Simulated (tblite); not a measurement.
## Run report: C4H14OSi3, geometry relaxation (part 1 of 2)

System: C4H14OSi3.
Method: GFN2-xTB geometry optimisation, gas phase (tblite 0.8.0).

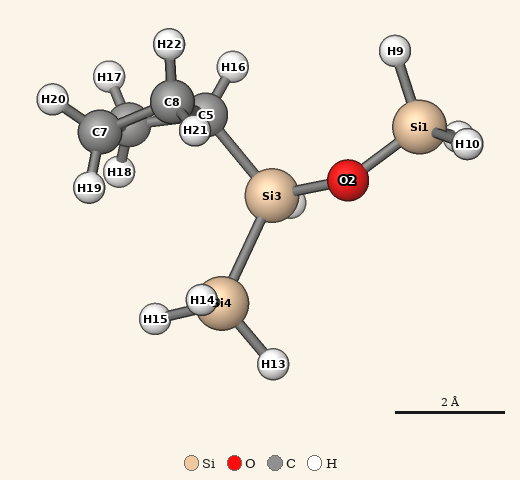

*The starting structure (ball-and-stick view, seen at a tilt; atoms are numbered from 1 in the order of the input).*

Bond lengths as drawn: C–C 1.53 to 1.55 Å, C–H 1.09 to 1.10 Å, C–Si 1.94 Å, H–Si 1.48 to 1.49 Å, O–Si 1.65 Å and Si–Si 2.31 Å.

**Input file**
```
{"job": {"xc": "GFN2-xTB", "basis": "xTB", "kind": "relax"}, "charge": 0, "multiplicity": 1}
Si     2.581000     2.456600     0.040100
O      2.008500     0.911300     0.148600
Si     0.957500    -0.122200    -0.598900
Si     1.283000    -2.274000     0.167900
C     -0.879700     0.468800    -0.404500
C     -1.989900    -0.477200    -0.916400
C     -2.324100    -0.819400     0.542400
C     -1.490600     0.397500     1.001600
H      1.436100     3.397400     0.146700
H      3.525900     2.719100     1.146400
H      3.249400     2.644200    -1.265000
H      1.273400    -0.110200    -2.050200
H      2.687600    -2.710200    -0.027600
H      0.975900    -2.361900     1.627100
H      0.381700    -3.216600    -0.540700
H     -0.955500     1.473900    -0.838200
H     -2.795700     0.052700    -1.427900
H     -1.687300    -1.331700    -1.534600
H     -1.924200    -1.781000     0.887700
H     -3.382900    -0.780600     0.805600
H     -0.826700     0.213700     1.843800
H     -2.113900     1.269000     1.245200
```

The first line tells a small driver script what to run in tblite; the rest is the geometry in Å.

Run on 1 CPU thread, shared host.

Launch command:
```bash
OMP_NUM_THREADS=1 python <driver script> task.json out
```

**Log**
```
step      E/eV     max force
  0    -681.23246    0.695
  1    -681.26714    0.459
  2    -681.30284    0.441
  3    -681.31982    0.363
  4    -681.33769    0.298
  5    -681.34848    0.270
  6    -681.36127    0.231
  7    -681.37312    0.315
  8    -681.38234    0.264
  9    -681.38852    0.175
 10    -681.39327    0.163
 11    -681.39712    0.153
 12    -681.40023    0.149
 13    -681.40251    0.109
 14    -681.40439    0.145
 15    -681.40621    0.131
 16    -681.40796    0.115
 17    -681.40949    0.087
 18    -681.41065    0.055
 19    -681.41149    0.066
 20    -681.41227    0.076
 21    -681.41311    0.077
 22    -681.41403    0.075
 23    -681.41508    0.083
 24    -681.41637    0.109
 25    -681.41803    0.107
 26    -681.41986    0.115
 27    -681.42136    0.086
 28    -681.42236    0.079
 29    -681.42322    0.076
 30    -681.42438    0.084
 31    -681.42591    0.103
 32    -681.42735    0.078
 33    -681.42822    0.055
 34    -681.42888    0.059
 35    -681.42978    0.080
 36    -681.43109    0.109
 37    -681.43271    0.104
 38    -681.43415    0.072
 39    -681.43514    0.058
 40    -681.43581    0.064
 41    -681.43641    0.063
 42    -681.43702    0.057
 43    -681.43760    0.059
 44    -681.43811    0.046
 45    -681.43850    0.044
 46    -681.43878    0.031
 47    -681.43878    0.031
 48    -681.43889    0.029
 49    -681.43921    0.029
 50    -681.43930    0.029
 51    -681.43957    0.032
 52    -681.43971    0.031
 53    -681.43985    0.026
 54    -681.43997    0.024
 55    -681.44012    0.026
 56    -681.44029    0.031
 57    -681.44046    0.032
 58    -681.44059    0.022
 59    -681.44068    0.021
 60    -681.44077    0.020
 61    -681.44085    0.022
 62    -681.44091    0.016
 63    -681.44096    0.020
 64    -681.44101    0.020
 65    -681.44107    0.025
 66    -681.44113    0.022
 67    -681.44118    0.015
 68    -681.44122    0.015
 69    -681.44127    0.019
 70    -681.44132    0.018
 71    -681.44137    0.016
 72    -681.44141    0.012
 73    -681.44144    0.013
 74    -681.44147    0.016
 75    -681.44151    0.016
 76    -681.44154    0.014
 77    -681.44157    0.011
 78    -681.44161    0.015
 79    -681.44166    0.020
 80    -681.44171    0.019
 81    -681.44176    0.016
 82    -681.44181    0.019
 83    -681.44187    0.027
 84    -681.44196    0.031
 85    -681.44207    0.026
 86    -681.44217    0.019
 87    -681.44223    0.017
 88    -681.44230    0.023
 89    -681.44238    0.024
 90    -681.44248    0.024
 91    -681.44255    0.015
 92    -681.44260    0.013
 93    -681.44263    0.013
 94    -681.44268    0.015
 95    -681.44274    0.019
 96    -681.44280    0.017
 97    -681.44287    0.021
 98    -681.44294    0.019
 99    -681.44298    0.012
100    -681.44301    0.011
101    -681.44302    0.011
102    -681.44305    0.014
103    -681.44308    0.017
104    -681.44312    0.017
105    -681.44315    0.014
106    -681.44318    0.010
107    -681.44320    0.012
108    -681.44324    0.017
109    -681.44330    0.024
110    -681.44336    0.024
111    -681.44341    0.014
112    -681.44345    0.015
113    -681.44348    0.016
114    -681.44352    0.015
115    -681.44355    0.015
116    -681.44359    0.014
117    -681.44363    0.016
118    -681.44367    0.018
119    -681.44371    0.012
120    -681.44373    0.010
121    -681.44375    0.011
122    -681.44377    0.012
123    -681.44380    0.014
124    -681.44384    0.014
125    -681.44388    0.016
126    -681.44393    0.017
127    -681.44395    0.024
128    -681.44399    0.017
129    -681.44404    0.016
130    -681.44410    0.062
131    -681.44424    0.030
132    -681.44435    0.020
133    -681.44426    0.097
134    -681.44452    0.016
135    -681.44462    0.018
136    -681.44274    0.265
137    -681.44501    0.024
138    -681.44521    0.026
139    -681.43992    0.404
140    -681.44553    0.025
141    -681.44575    0.024
142    -681.44326    0.324
143    -681.44618    0.022
144    -681.44643    0.025
145    -681.44626    0.185
146    -681.44692    0.041
147    -681.44710    0.047
148    -681.44756    0.102
149    -681.44787    0.040
150    -681.44811    0.022
151    -681.44819    0.021
152    -681.44828    0.020
153    -681.44840    0.021
154    -681.44858    0.023
155    -681.44872    0.023
156    -681.44882    0.018
157    -681.44887    0.017
158    -681.44892    0.016
159    -681.44897    0.014
160    -681.44902    0.016
161    -681.44909    0.017
162    -681.44918    0.017
163    -681.44926    0.018
164    -681.44933    0.015
165    -681.44938    0.015
166    -681.44942    0.016
167    -681.44948    0.013
168    -681.44955    0.019
169    -681.44964    0.021
170    -681.44972    0.020
171    -681.44979    0.016
172    -681.44983    0.014
173    -681.44986    0.014
174    -681.44990    0.015
175    -681.44995    0.016
176    -681.45000    0.013
177    -681.45003    0.011
178    -681.45006    0.012
179    -681.45009    0.014
180    -681.45011    0.009
181    -681.45013    0.009
182    -681.45015    0.008
183    -681.45017    0.009
184    -681.45018    0.008
185    -681.45020    0.006
186    -681.45021    0.005
187    -681.45021    0.006
188    -681.45022    0.005
189    -681.45023    0.005
190    -681.45023    0.006
191    -681.45024    0.007
192    -681.45024    0.006
193    -681.45025    0.007
194    -681.45026    0.007
195    -681.45027    0.005
196    -681.45027    0.006
197    -681.45028    0.007
198    -681.45029    0.006
199    -681.45030    0.007
200    -681.45031    0.008
201    -681.45032    0.009
202    -681.45034    0.007
203    -681.45035    0.007
204    -681.45036    0.007
205    -681.45037    0.007
206    -681.45039    0.007
207    -681.45040    0.007
208    -681.45041    0.008
209    -681.45042    0.007
210    -681.45043    0.008
211    -681.45044    0.005
212    -681.45045    0.004
213    -681.45045    0.005
214    -681.45046    0.008
215    -681.45047    0.008
216    -681.45047    0.005
217    -681.45048    0.005
218    -681.45049    0.006
219    -681.45049    0.007
220    -681.45050    0.007
221    -681.45050    0.006
222    -681.45051    0.006
223    -681.45052    0.006
224    -681.45052    0.006
225    -681.45053    0.006
226    -681.45053    0.006
227    -681.45054    0.008
228    -681.45055    0.007
229    -681.45056    0.007
230    -681.45057    0.008
231    -681.45058    0.011
232    -681.45059    0.013
233    -681.45061    0.011
234    -681.45062    0.009
235    -681.45063    0.009
236    -681.45065    0.010
237    -681.45066    0.012
238    -681.45068    0.013
239    -681.45070    0.013
240    -681.45073    0.011
241    -681.45075    0.009
242    -681.45076    0.010
243    -681.45078    0.009
244    -681.45080    0.009
245    -681.45083    0.012
246    -681.45086    0.012
247    -681.45089    0.011
248    -681.45091    0.010
249    -681.45092    0.010
250    -681.45094    0.009
251    -681.45096    0.010
252    -681.45098    0.009
253    -681.45099    0.007
254    -681.45100    0.007
255    -681.45101    0.005
256    -681.45101    0.004
```

**Trajectory as extended XYZ (Å, eV, eV/Å), 12 frames, from step=0 to step=256**
```
22
Properties=species:S:1:pos:R:3:forces:R:3 step=0 energy=-681.23246
Si    2.5810    2.4566    0.0401   -0.2070  -0.0120   0.0280
O     2.0085    0.9113    0.1486   -0.0550   0.5300  -0.2970
Si    0.9575   -0.1222   -0.5989   -0.3480  -0.1610  -0.0330
Si    1.2830   -2.2740    0.1679    0.0800   0.1420   0.4090
C    -0.8797    0.4688   -0.4045    0.4670   0.3350  -0.3910
C    -1.9899   -0.4772   -0.9164    0.3430  -0.3250   0.1080
C    -2.3241   -0.8194    0.5424   -0.1960   0.2010   0.2420
C    -1.4906    0.3975    1.0016   -0.3170  -0.2990   0.1480
H     1.4361    3.3974    0.1467    0.2420  -0.3000  -0.0350
H     3.5259    2.7191    1.1464   -0.2620  -0.3480  -0.2010
H     3.2494    2.6442   -1.2650   -0.1530  -0.1470   0.2460
H     1.2734   -0.1102   -2.0502   -0.0740   0.2460   0.1140
H     2.6876   -2.7102   -0.0276   -0.3410  -0.0610   0.0690
H     0.9759   -2.3619    1.6271    0.1100  -0.1680  -0.3990
H     0.3817   -3.2166   -0.5407    0.2510   0.1520   0.1850
H    -0.9555    1.4739   -0.8382    0.0070  -0.0440   0.0010
H    -2.7957    0.0527   -1.4279    0.0840  -0.0480   0.0850
H    -1.6873   -1.3317   -1.5346    0.0420   0.2600   0.0940
H    -1.9242   -1.7810    0.8877    0.0330   0.2910  -0.1980
H    -3.3829   -0.7806    0.8056    0.0280  -0.0280  -0.0230
H    -0.8267    0.2137    1.8438    0.1280   0.0170  -0.0490
H    -2.1139    1.2690    1.2452    0.1390  -0.2320  -0.1020
22
Properties=species:S:1:pos:R:3:forces:R:3 step=23 energy=-681.41508
Si    2.5266    2.4329    0.0329   -0.0040   0.0210   0.0050
O     1.9124    0.9333    0.0605    0.0120   0.0000   0.0040
Si    0.8935   -0.1253   -0.6526   -0.0290   0.0040  -0.0600
Si    1.2989   -2.2133    0.2270    0.0090   0.0100   0.0690
C    -0.8831    0.5193   -0.4249    0.0210   0.0110  -0.0290
C    -1.9570   -0.4660   -0.9194    0.0200  -0.0250  -0.0080
C    -2.2973   -0.8043    0.5375   -0.0130   0.0470   0.0020
C    -1.4613    0.3973    0.9979    0.0090  -0.0140   0.0220
H     1.4448    3.4092    0.1435   -0.0330  -0.0020   0.0450
H     3.4212    2.4401    1.1816    0.0220  -0.0060   0.0270
H     3.2078    2.6154   -1.2445    0.0630  -0.0080  -0.0280
H     1.1575   -0.0234   -2.1017    0.0010  -0.0090  -0.0300
H     2.6701   -2.7026    0.0498    0.0080   0.0120  -0.0230
H     1.0160   -2.3888    1.6585   -0.0170   0.0370  -0.0030
H     0.4300   -3.1775   -0.4601    0.0040  -0.0340   0.0010
H    -0.9765    1.5238   -0.8455   -0.0190   0.0030  -0.0070
H    -2.7738    0.0190   -1.4525   -0.0080  -0.0200   0.0230
H    -1.5924   -1.2981   -1.5192   -0.0270  -0.0140  -0.0480
H    -1.8773   -1.7589    0.8571   -0.0460   0.0650  -0.0220
H    -3.3546   -0.7691    0.7950    0.0060  -0.0490   0.0220
H    -0.7472    0.2001    1.7953    0.0280   0.0030   0.0350
H    -2.0689    1.2563    1.2828   -0.0060  -0.0300   0.0030
22
Properties=species:S:1:pos:R:3:forces:R:3 step=46 energy=-681.43878
Si    2.5667    2.3881    0.0800   -0.0080  -0.0050  -0.0070
O     1.9030    0.9261   -0.1252   -0.0060   0.0040  -0.0140
Si    0.8462   -0.1264   -0.7909    0.0030  -0.0230   0.0180
Si    1.2991   -2.1305    0.2551    0.0100  -0.0170  -0.0020
C    -0.9237    0.5102   -0.4895   -0.0030   0.0120  -0.0070
C    -2.0231   -0.4724   -0.9337    0.0000  -0.0020  -0.0130
C    -2.2855   -0.8206    0.5363   -0.0030  -0.0090  -0.0030
C    -1.4234    0.3737    0.9632    0.0080   0.0010  -0.0020
H     1.4892    3.3584    0.2692    0.0130   0.0210   0.0170
H     3.4019    2.2297    1.2671   -0.0150  -0.0030  -0.0080
H     3.3403    2.6945   -1.1223    0.0020   0.0010   0.0110
H     1.0709   -0.0451   -2.2470   -0.0040  -0.0230   0.0000
H     2.6972   -2.5579    0.1309    0.0000  -0.0090  -0.0120
H     1.0180   -2.1416    1.6979   -0.0060   0.0050   0.0100
H     0.4869   -3.2225   -0.3019    0.0140   0.0260  -0.0080
H    -1.0454    1.5161   -0.8972   -0.0050   0.0270  -0.0060
H    -2.8708    0.0149   -1.4132   -0.0040   0.0240   0.0080
H    -1.6992   -1.2967   -1.5672    0.0050  -0.0270  -0.0020
H    -1.8540   -1.7781    0.8217    0.0200  -0.0070   0.0140
H    -3.3263   -0.7956    0.8540   -0.0170   0.0050   0.0030
H    -0.6638    0.1684    1.7165    0.0000  -0.0030   0.0180
H    -2.0147    1.2265    1.2952   -0.0040   0.0020  -0.0120
22
Properties=species:S:1:pos:R:3:forces:R:3 step=69 energy=-681.44127
Si    2.5657    2.3970    0.0827    0.0030  -0.0020  -0.0030
O     1.8881    0.9479   -0.1591    0.0090  -0.0040   0.0000
Si    0.8433   -0.1365   -0.7887   -0.0070   0.0090   0.0080
Si    1.3106   -2.1358    0.2592   -0.0030  -0.0010  -0.0120
C    -0.9246    0.5092   -0.4921   -0.0020  -0.0050  -0.0020
C    -2.0271   -0.4719   -0.9327    0.0010   0.0000  -0.0010
C    -2.2832   -0.8207    0.5385   -0.0040   0.0020   0.0000
C    -1.4286    0.3809    0.9604    0.0040   0.0020  -0.0090
H     1.5089    3.3861    0.2908   -0.0060   0.0000   0.0060
H     3.3893    2.2082    1.2734   -0.0020  -0.0070   0.0000
H     3.3514    2.7140   -1.1081    0.0070   0.0010   0.0020
H     1.0595   -0.0969   -2.2476    0.0000   0.0020  -0.0080
H     2.7050   -2.5720    0.1266    0.0020   0.0020  -0.0070
H     1.0302   -2.1566    1.7012   -0.0060   0.0030   0.0180
H     0.4923   -3.2148   -0.3129    0.0080   0.0020   0.0040
H    -1.0397    1.5153   -0.9044   -0.0020  -0.0110   0.0020
H    -2.8755    0.0220   -1.4048    0.0010  -0.0040   0.0030
H    -1.7096   -1.2982   -1.5677   -0.0020   0.0040  -0.0050
H    -1.8408   -1.7735    0.8253    0.0040   0.0050   0.0000
H    -3.3233   -0.8031    0.8595   -0.0080  -0.0040   0.0040
H    -0.6739    0.1852    1.7219   -0.0050   0.0130  -0.0020
H    -2.0283    1.2336    1.2779    0.0080  -0.0060   0.0030
```

Cost: the GFN2-xTB geometry optimisation behind this (22 atoms in its input) took 4.3 s of wall time on one thread of Intel Xeon at 2.8 GHz. The machine was shared, so the time is rough.
